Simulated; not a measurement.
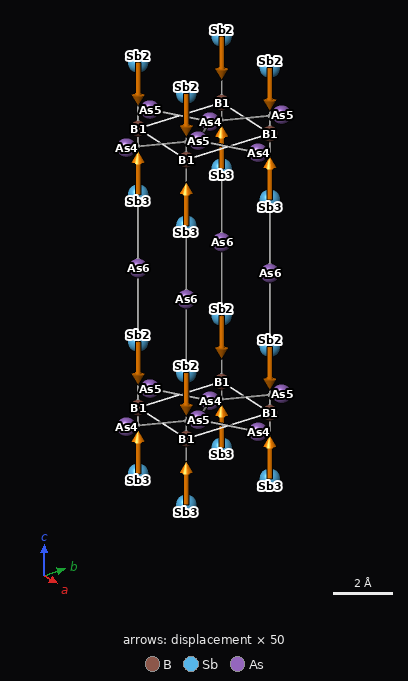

This is a relaxation of a crystal of BSb₂As₃ (a generated structure, set up in P6/mmm). The starting structure is drawn; orange arrows show the displacements (the part carried along by the change of the cell is left out), magnified 50 times.

The picture is a ball-and-stick view of the cell of the calculation, seen slightly off an axis.

Theory: DFT PBE, scalar-relativistic, plane waves, PAW.

The input:
```yaml
crystal:
  lattice:
    - [4.5475173796, 0.0, 0.0]
    - [-2.2737586898, 3.9382655749, 0.0]
    - [0.0, 0.0, 9.8360568788]
  atoms:
    - { symbol: B, position: [0.0, 0.0, 0.0] }
    - { symbol: Sb, position: [0.0, 0.0, 0.2369104486] }
    - { symbol: Sb, position: [0.0, 0.0, 0.7630895514] }
    - { symbol: As, position: [0.3333333333, 0.6666666667, 0.0] }
    - { symbol: As, position: [0.6666666667, 0.3333333333, 0.0] }
    - { symbol: As, position: [0.0, 0.0, 0.5] }
basis:
  ecutwfc: 420
kpoints:
  mp_grid: { grid: [12, 12, 4] }
hamiltonian:
  xc: pbe
scf:
  occupations: { method: gaussian, width: 0.1 }
output:
  forces: true
  stress: true
  eigenvalues: true
relax:
  adjacent_minimum: "off"
  f_tol: 0.01
  max_steps: 80
  cell: { stress_tol: 0.05 }
```

Launched with:
```bash
dft run input.yaml --threads 1 --pin off --max-ram 2560MiB --backend cpu --events-out ev --progress --plain --runs-dir out
```

Question: Atoms of which element are displaced furthest, and by how much?

Answer: Antimony: up to 0.032 Å, against 0.000 Å for arsenic.

Question: What happened in the run?

Answer: The largest moves relative to the cell, 0.032 Å, are those of Sb2 and Sb3. Sb3 goes along +c. As and B stay in place. The volume changes by +0.9 %, with a = b 4.548 → 4.610 Å (+1.4 %), c 9.836 → 9.656 Å (−1.8 %). Some distances before and after: B1–Sb2 2.330 → 2.256 Å, As4–As5 2.626 → 2.661 Å, Sb2–As6 2.588 → 2.572 Å. The space group stays P6/mmm (No. 191). After 4 accepted moves (5 points after the start) the energy has fallen by 5.1 meV per atom. Largest force component: 0.067 eV/Å at the start, 0.0088 eV/Å at the end. Pressure: −0.63 GPa at the start and −0.02 GPa at the end. At 1 point the geometry stayed and the basis and grid were re-selected for the new cell (energy shift of 0.1 meV per atom at most each time).

Cost: the PBE cell relaxation behind this (6 atoms in its input) took 3.1 min (wall time) on one thread of Intel Xeon at 2.7 GHz, with a peak memory of 0.69 GiB. The host was shared with other jobs. The program was a development build.
